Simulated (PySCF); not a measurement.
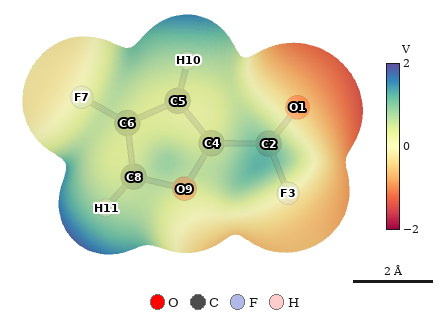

Figure 1: C5H2F2O2. The molecular electrostatic potential painted on the density surface at 0.002 e/bohr³, seen across its widest extent; red is negative and blue positive.

Geometry: GFN2-xTB.

Theory: PBE0/pcSseg-1, SCF density, gas phase, non-relativistic (PySCF).

```xyz
11

O     2.7188    1.0461    0.2572
C     2.0595    0.0772    0.0878
F     2.6534   -1.1346   -0.0705
C     0.6140   -0.0285    0.0172
C    -0.3326    0.9694    0.1309
C    -1.5637    0.3087   -0.0152
F    -2.7687    0.8656    0.0223
C    -1.2960   -1.0241   -0.2056
O     0.0176   -1.2226   -0.1851
H    -0.1557    2.0120    0.2936
H    -1.9412   -1.8665   -0.3586
```

Which sites attract a positive test charge, and which a negative one?

Answer. A positive charge is drawn to the negative regions and a negative charge to the positive ones. The most negative region (about −1.4 V, or −32 kcal/mol for a unit charge) lies over O1, the most positive (about +1.8 V, or +42 kcal/mol for a unit charge) over H11. O1 is a likely acceptor of a hydrogen bond.

The PBE0/pcSseg-1 NMR shielding run behind this (11 atoms in its input) needed 67 s on one thread (processor not recorded).
